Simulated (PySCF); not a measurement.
# C$_{4}$H$_{11}$ClSi$_{2}$ (SMILES C[Si]1(CCl)C[SiH2]C1): what the fields show

Input

```
{"job": {"kind": "uv", "xc": "wB97X-D", "basis": "def2-SVPD", "ip": true}, "charge": 0, "multiplicity": 1}
C     -1.145589     1.825201    -0.677290
Si    -0.396460     0.198756    -0.116764
C     -1.762653    -1.109000     0.026265
Cl    -1.036376    -2.674505     0.526941
C      1.065032    -0.450668    -1.143280
Si     2.055006    -0.563760     0.481730
C      0.644981     0.253415     1.471788
H     -1.638988     1.720534    -1.656330
H     -1.889303     2.189701     0.048967
H     -0.363371     2.594470    -0.772801
H     -2.511728    -0.836309     0.784926
H     -2.287169    -1.275546    -0.926271
H      0.899782    -1.402739    -1.668960
H      1.472481     0.281777    -1.858123
H      3.323104     0.233896     0.473344
H      2.367292    -1.959984     0.908576
H      0.256243    -0.327185     2.321423
H      0.882141     1.271666     1.818828
```

Command:

```sh
OMP_NUM_THREADS=1 python probes_run.py task.json out
```

Geometry: PBE0-D3(BJ)/def2-SVP.

Theory: PySCF, wB97X-D/def2-SVPD, SCF density, gas phase.

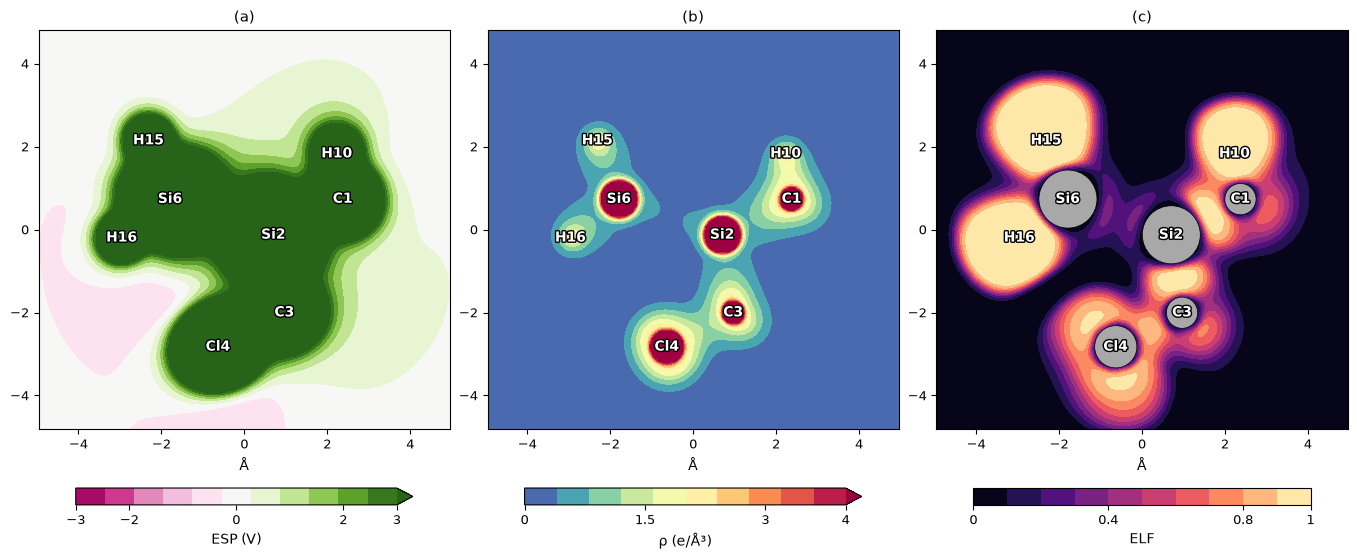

Figure 1. (a) electrostatic potential; (b) total electron density; (c) electron localisation function on the plane of atoms H15, Si6 and H16. Grey discs cover the atomic cores in the ELF map.

Describe what can be read from this map.

Atoms in the plane: C, Si, Cl and H.
C–Cl (1.80 Å): ρ at the midpoint is about 1.3 e/Å³; the ELF peaks at about 0.90 between the atoms (a covalent bond).
C–Si (1.88 Å): ρ at the midpoint is about 0.96 e/Å³; the ELF peaks at about 0.95 between the atoms; a covalent bond.
C–H (1.10 Å): ρ is about 1.9 e/Å³ halfway; the ELF climbs to about 1 towards the hydrogen, as it does in any bond to H: an ordinary covalent bond to hydrogen.
Si–H (1.49 Å): ρ at the midpoint is about 0.77 e/Å³; the ELF climbs to about 1 towards the hydrogen.
The ELF also peaks beside Cl4, away from the bonds: lone-pair regions.
In this plane, outside the dense part of the molecule, the potential is most negative (−0.8 V) near Cl4.

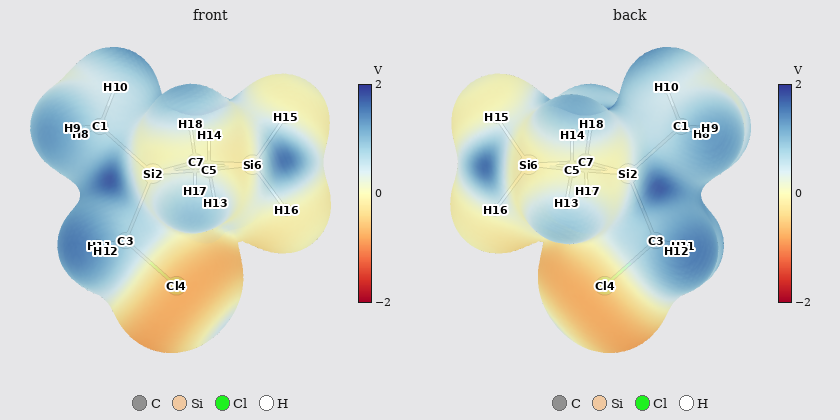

Figure 2. The molecular electrostatic potential painted on the density surface at 0.004 e/bohr³, seen from the front and from behind; red is negative and blue positive.

Where is the surface potential most negative and most positive?

The most negative region (about −0.8 V, or −18 kcal/mol for a unit charge) lies over Cl4, the most positive (about +1.8 V, or +42 kcal/mol for a unit charge) over Si2 and Si6. Cl4 shows a σ-hole: about +0.4 V, or +9 kcal/mol for a unit charge at the tip opposite its bond, against about −0.5 V, or −12 kcal/mol for a unit charge on its flanks.

What dipole moment does the calculation give?

Its dipole moment is 2.58 D.

The TDDFT wB97X-D/def2-SVPD run behind this (18 atoms in its input) needed 5.4 min of wall time on one thread of Arm Neoverse V1, with a peak memory of 1.3 GiB. The host was shared, so the time is rough.
